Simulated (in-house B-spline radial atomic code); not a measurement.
# Kr²⁹⁺: binding energies from hole states

How much more does a second hole in Kr²⁹⁺ cost because of the first?

Method: Dirac-Hartree-Fock, average of configuration, Fermi nucleus, basis-set limit. Code: in-house B-spline radial atomic code version 1.

**1. Starting point**

```
element       : krypton (Z = 36)
charge        : +29
electrons     : 7
configuration : [He] 2s2 2p3
Hamiltonian   : Dirac-Coulomb
nucleus       : Fermi, rms radius 4.188 fm
```

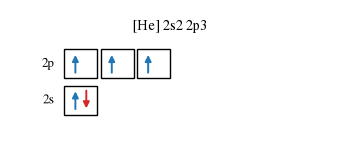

The shells outside the core, filled by Hund's rule for the drawing.

The boxes draw the filling by Hund's rule, which heavy ions in jj coupling don't follow; these runs average over all states of the configuration.

Input settings:

```ini
Z = 36
electrons = 7.0
configuration = [He] 2s2 2p3
hamiltonian = dirac
method = hf
spin_polarised = False
nucleus = fermi
rms_radius = 4.1884
mass_number = 84
atomic_mass = 83.91149772708
speed_of_light = 137.035999084
```

This reference run was done before. Its total energy is -1985.253963 hartree, and its levels are (the highest eight at most):

```csv
orbital,occupation,energy (eV),<r> (bohr)
1s1/2,2,-16300.1,0.04131
2s1/2,2,-3557.71,0.1744
2p1/2,1,-3441.53,0.1480
2p3/2,2,-3380.93,0.1515
```

Single holes known from earlier runs (ΔSCF): 1s 16287.8 eV, 2s 3556.50 eV, 2p 3399.47 eV.

**2. The 2s and 2s holes**

The settings differ from step 1 so:

```diff
@@ -1,4 +1,4 @@
 Z = 36
-electrons = 7.0
-configuration = [He] 2s2 2p3
+electrons = 5.0
+configuration = 1s2 2p3
 hamiltonian = dirac
```

Results of the run (chosen fields of its result record, rounded):

```text
{
  "status": "converged",
  "iterations": 7,
  "energy [hartree]": {"total": -1718.7228434, "kinetic": 1773.32287949, "nuclear": -3581.07391578, "coulomb": 117.802524475, "exact_exchange": -28.7743315803},
  "breit [hartree]": {"gaunt": 0.9084781, "retardation": -0.05961089, "frequency_dependence": -0.003981258},
  "qed [hartree]": {"self_energy": 0.9320357, "uehling": -0.09745217, "wichmann_kroll": 0.001103353},
  "recoil [hartree]": 0.009459371,
  "total_with_corrections [hartree]": -1717.03281121,
  "orbitals [hartree, bohr; first row names the columns]": [
    ["name", "occ", "eps", "<r>"],
    ["1s1/2", 2.0, -612.46501, 0.041285],
    ["2p1/2", 1.0, -136.47597, 0.14513],
    ["2p3/2", 2.0, -134.14433, 0.14848]
  ],
  "sum_r [bohr^k]": {"-1": 99.47485, "1": 0.524665, "2": 0.08326326},
  "energy_minus_base [hartree]": 266.53112,
  "energy_minus_base_with_corrections [hartree]": 266.29328
}
```

It took 0.13 s on 1 thread, shared host.

energy_minus_base is the energy less that of the reference run.

**3. The 1s and 2s holes**

The settings differ from step 2 so:

```diff
@@ -2,3 +2,3 @@
 electrons = 5.0
-configuration = 1s2 2p3
+configuration = 1s1 2s1 2p3
 hamiltonian = dirac
```

Main fields:

```text
{
  "status": "converged",
  "iterations": 14,
  "energy [hartree]": {"total": -1249.59943259, "kinetic": 1288.80144028, "nuclear": -2603.388275, "coulomb": 71.9078689754, "exact_exchange": -6.92046684135},
  "breit [hartree]": {"gaunt": 0.1933222, "retardation": -0.03498902, "frequency_dependence": -0.001498119},
  "qed [hartree]": {"self_energy": 0.5350246, "uehling": -0.05564535, "wichmann_kroll": 0.0006298133},
  "recoil [hartree]": 0.007247172,
  "total_with_corrections [hartree]": -1248.95534135,
  "orbitals [hartree, bohr; first row names the columns]": [
    ["name", "occ", "eps", "<r>"],
    ["1s1/2", 1.0, -606.41988, 0.040317],
    ["2s1/2", 1.0, -164.80806, 0.16985],
    ["2p1/2", 1.0, -139.46134, 0.14267],
    ["2p3/2", 2.0, -136.96138, 0.14609]
  ],
  "sum_r [bohr^k]": {"-1": 72.31667, "1": 0.6450275, "2": 0.1120104},
  "energy_minus_base [hartree]": 735.65453,
  "energy_minus_base_with_corrections [hartree]": 734.37075
}
```

Wall time 0.29 s (1 thread, shared host).

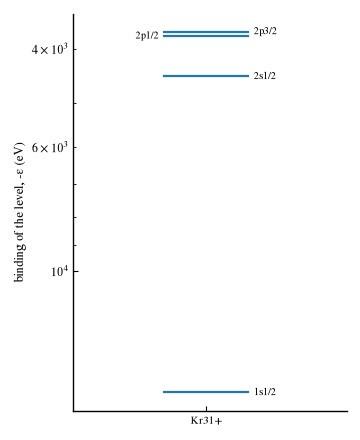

Orbital energies of this run on a logarithmic scale.

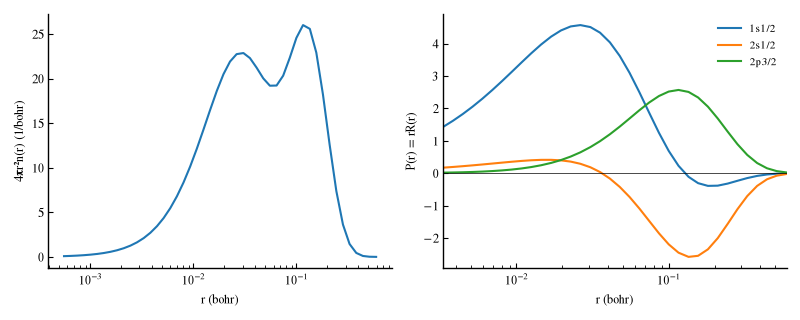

Radial density (left) and the radial functions of 1s1/2, 2s1/2, 2p3/2 (right).

Clear maxima of the radial density (full grid of the record): 0.031, 0.12 bohr.

**4. The 2p and 2p holes**

The settings differ from step 3 so:

```diff
@@ -2,3 +2,3 @@
 electrons = 5.0
-configuration = 1s1 2s1 2p3
+configuration = 1s2 2s2 2p1
 hamiltonian = dirac
```

Main fields:

```text
{
  "status": "converged",
  "iterations": 7,
  "energy [hartree]": {"total": -1729.62679333, "kinetic": 1791.66460751, "nuclear": -3603.90496123, "coulomb": 113.808522111, "exact_exchange": -31.1949617137},
  "breit [hartree]": {"gaunt": 0.8505386, "retardation": -0.0343059, "frequency_dependence": -0.0009033391},
  "qed [hartree]": {"self_energy": 1.046695, "uehling": -0.1089741, "wichmann_kroll": 0.001232838},
  "recoil [hartree]": 0.0107092,
  "total_with_corrections [hartree]": -1727.86180095,
  "orbitals [hartree, bohr; first row names the columns]": [
    ["name", "occ", "eps", "<r>"],
    ["1s1/2", 2.0, -614.51541, 0.041216],
    ["2s1/2", 2.0, -140.69, 0.17132],
    ["2p1/2", 0.33333, -138.15943, 0.14441],
    ["2p3/2", 0.66667, -135.82391, 0.14771]
  ],
  "sum_r [bohr^k]": {"-1": 100.1091, "1": 0.571693, "2": 0.09930538},
  "energy_minus_base [hartree]": 255.62717,
  "energy_minus_base_with_corrections [hartree]": 255.464291
}
```

Wall time 0.13 s (1 thread, shared host).

**5. The 1s and 1s holes**

The settings differ from step 4 so:

```diff
@@ -2,3 +2,3 @@
 electrons = 5.0
-configuration = 1s2 2s2 2p1
+configuration = 2s2 2p3
 hamiltonian = dirac
```

Main fields:

```text
{
  "status": "converged",
  "iterations": 7,
  "energy [hartree]": {"total": -766.050237167, "kinetic": 789.16136923, "nuclear": -1610.39263274, "coulomb": 68.27387108, "exact_exchange": -13.0928447399},
  "breit [hartree]": {"gaunt": 0.07658997, "retardation": -4.271953e-05, "frequency_dependence": 8.8475e-08},
  "qed [hartree]": {"self_energy": 0.132379, "uehling": -0.01234612, "wichmann_kroll": 0.0001395078},
  "recoil [hartree]": 0.005006752,
  "total_with_corrections [hartree]": -765.848510707,
  "orbitals [hartree, bohr; first row names the columns]": [
    ["name", "occ", "eps", "<r>"],
    ["2s1/2", 2.0, -144.35666, 0.16791],
    ["2p1/2", 1.0, -142.50326, 0.14029],
    ["2p3/2", 2.0, -139.82631, 0.14377]
  ],
  "sum_r [bohr^k]": {"-1": 44.7332, "1": 0.7636433, "2": 0.1399205},
  "energy_minus_base [hartree]": 1219.20373,
  "energy_minus_base_with_corrections [hartree]": 1217.47758
}
```

Wall time 0.13 s (1 thread, shared host).

**6. What the holes cost**

| two holes | ΔSCF (eV) | less the two single holes (eV) |
| --- | --- | --- |
| 2s and 2s | 7252.68 | 139.69 |
| 1s and 2s | 20018.2 | 173.85 |
| 2p and 2p | 6955.97 | 157.03 |
| 1s and 1s | 33176.2 | 600.56 |

**Reading.** Two holes cost more than the sum of each, because the second electron leaves a more charged ion. The excess runs from 139.7 eV (2s and 2s) to 600.6 eV (1s and 1s); it tends to be largest where both holes are compact. Two partly filled shells share a symmetry and can mix in the average, which may lower the energy, in these hole states: 1s and 2s. Values are for the free ion, measured from the vacuum level.
